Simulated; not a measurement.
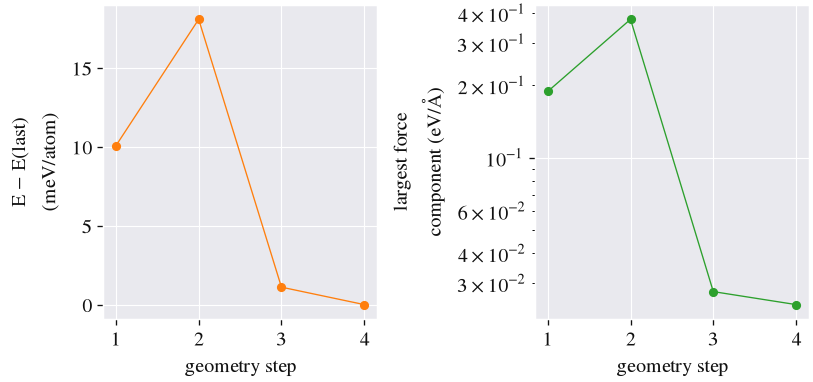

The picture comes from a calculation with the program.

History of a geometry optimisation. The volume is held, while cell shape and atoms may move. A closing SCF on a freshly chosen basis isn't drawn.

```
crystal:
  lattice:
    - [2.1564501067, 1.2450270496, 5.7814583726]
    - [-2.1564501067, 1.2450270496, 5.7814583726]
    - [0.0, -2.4900540992, 5.7814583726]
  atoms:
    - { symbol: Ra, position: [0.0, 0.0, 0.0] }
    - { symbol: F, position: [0.2781450488, 0.2781450488, 0.2781450488] }
    - { symbol: F, position: [0.7218549512, 0.7218549512, 0.7218549512] }
basis:
  ecutwfc: 600
  ecutrho_ratio: 5
kpoints:
  mp_grid: { grid: [6, 6, 6] }
hamiltonian:
  xc: pbe
scf:
  occupations: { method: gaussian, width: 0.05 }
output:
  forces: true
  stress: true
  eigenvalues: true
relax:
  f_tol: 0.04
  max_steps: 40
  cell: { stress_tol: 0.4, fix: [volume] }
```

How did the optimisation end?

The optimisation met its thresholds at geometry 4, counting the start as the first. The energy fell by about 10 meV/atom from the first step to the last. Step 2 went uphill and was rejected by the line search. The largest force component goes from about 0.19 eV/Å at the start to 0.024 eV/Å at the end, with a peak of 0.38 eV/Å at step 2. The cell changes shape at fixed volume (not drawn): a, b and c change by −3 %, −3 % and −3 %.

The PBE fixed-volume relaxation behind this (3 atoms in its input) took 77 s on 2 threads (processor not recorded). The program was a development build.
